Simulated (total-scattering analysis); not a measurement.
# From S(Q) to G(r): range and window, shown on liquid Si

Liquid Si at 1800 K, in a periodic box of 109 atoms; ab initio molecular dynamics, DFT, PBE, plane waves, PAW, Langevin thermostat, no spin, fixed volume, run in the unnamed code. The density is 2.55 g/cm³, the mean pressure 0.9 GPa. All curves are averages over 4.5 ps. It starts from the last frame of a classical run.

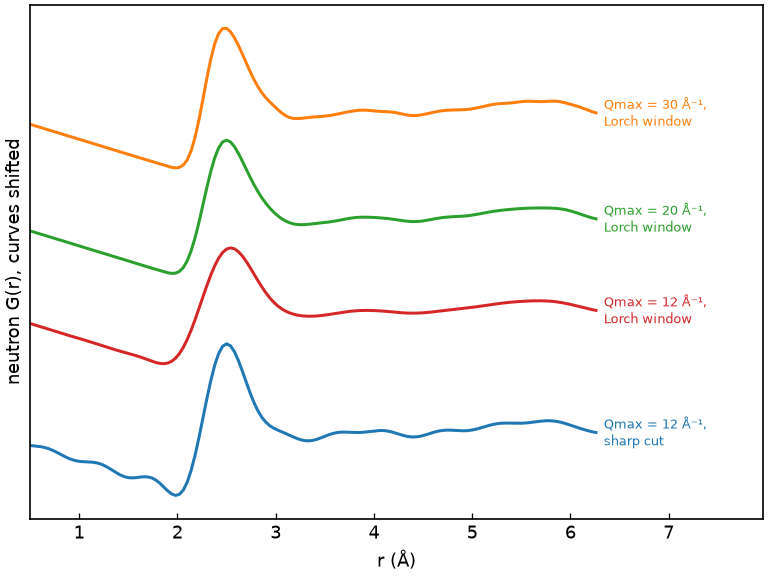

G(r) is the sine transform of Q(S(Q) − 1), and S(Q) is only known up to some Qmax. A sharp cut leaves ripples where there are no pairs, well below the first peak at 2.50 Å. A Lorch window, which fades S(Q) − 1 out towards Qmax, takes most of them away and widens the peaks in return.

Values given without a source come from calculations.

Cost of the run (unnamed code, dynamics of 3000 steps, PBE, Si, 109 atoms, k-mesh 1×1×1, cutoff 420 eV): 17 min of wall time on 1 × NVIDIA GB200 (shared by up to 2 runs) with 16 threads of Arm Neoverse V2, shared host.
